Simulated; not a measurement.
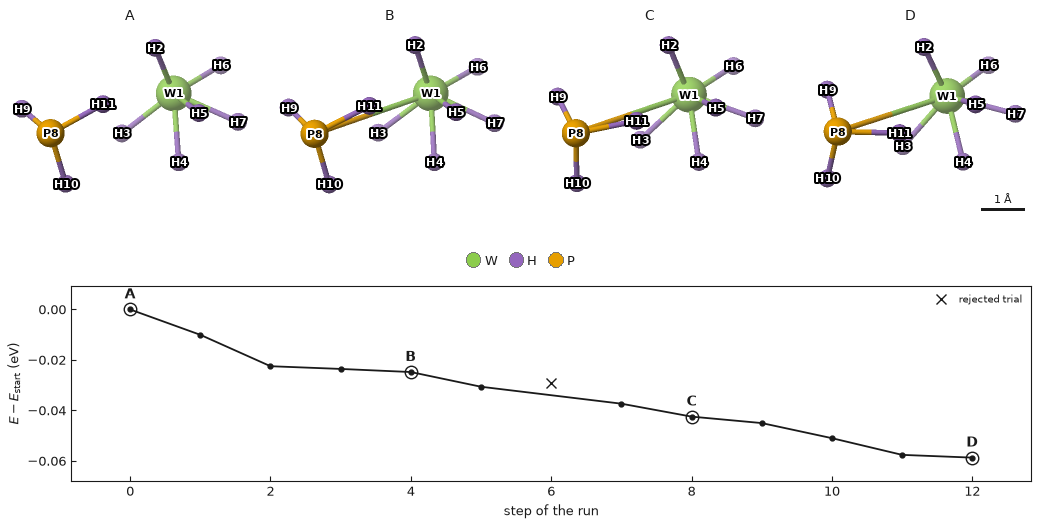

Frames of a relaxation of WPH₉, marked on the history of the run. The picture is a ball-and-stick view, seen at a tilt.

The run was meant to prepare an end point of a later path (reaction) calculation, from a guessed geometry; whether the relaxed structure still is that end point isn't judged here.

All numbers below come from an electronic-structure code, RKS PBE0-D4/def2-SVP. (no spin polarisation; force threshold 0.03 eV/Å; at most 50 steps)

Question: What happens along the run?

Answer: The atom that moves furthest after the best rigid fit is H11 (0.78 Å). Largest moves by element: H 0.78 Å, P 0.20 Å, W 0.17 Å. Some distances before and after: W1–H9 3.688 → 2.946 Å, W1–P8 3.634 → 3.277 Å, W1–H11 2.413 → 2.220 Å, P8–H11 1.433 → 1.458 Å. Among the angles between lasting bonds that change: H2–W1–H3 118.7° → 121.6°, H2–W1–H6 114.2° → 111.5°, H9–P8–H11 94.2° → 96.8°. After 11 accepted moves (12 points after the start) the energy has fallen by 0.059 eV. Largest force component: 0.26 eV/Å at the start, 0.019 eV/Å at the end. The line search rejected the trial step at point 6 of the run, counted from 0. Cost: 26 s on 2 threads of AMD EPYC 7R43 64-Core Processor (Zen 3) (shared host), peak memory 0.21 GiB. From step 0 to 4: H9 moves most (0.18 Å), energy −0.025 eV. From step 4 to 8: H11 moves most (0.39 Å), energy −0.018 eV. From step 8 to 12: H11 moves most (0.29 Å), energy −0.016 eV.
